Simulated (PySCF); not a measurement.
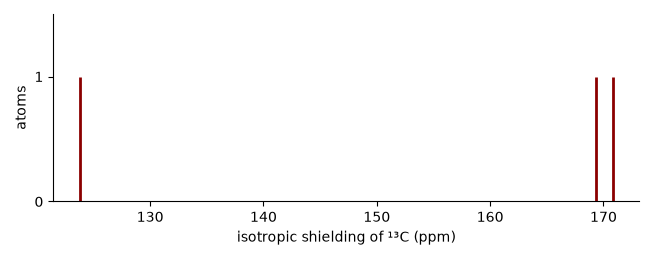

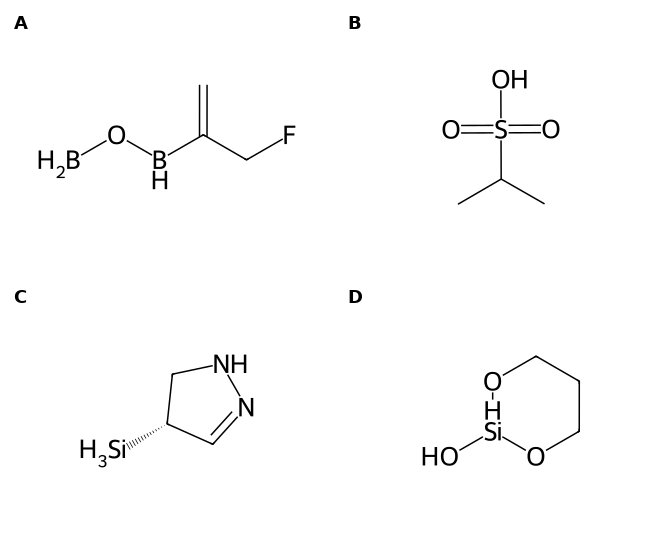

The sticks are computed shieldings of one of the molecules, for one fixed geometry (GFN2-xTB) with near-equal lines merged to their mean. Low shielding means a high chemical shift. Method: GIAO PBE0/pcSseg-1 NMR shielding, non-relativistic, gas phase (PySCF 2.14.0).

Match the spectrum to a structure.

B, `CC(C)S(=O)(=O)O`. Its 3 C atoms give lines at 123.8, 169.3, 170.8 ppm.

The geometry is semi-empirical. Around B, Si such bond lengths and angles can be off by a tenth of an ångström or more and by several degrees, and values that hang on the shape move with them.

Time and hardware: 4 timed runs behind this (PBE0/pcSseg-1 NMR shielding; inputs of 14 to 15 atoms) took 29 to 35 s of wall time each, on one thread of Arm Neoverse N1 or Intel Xeon at 2.7 GHz. The hosts were shared with other jobs.
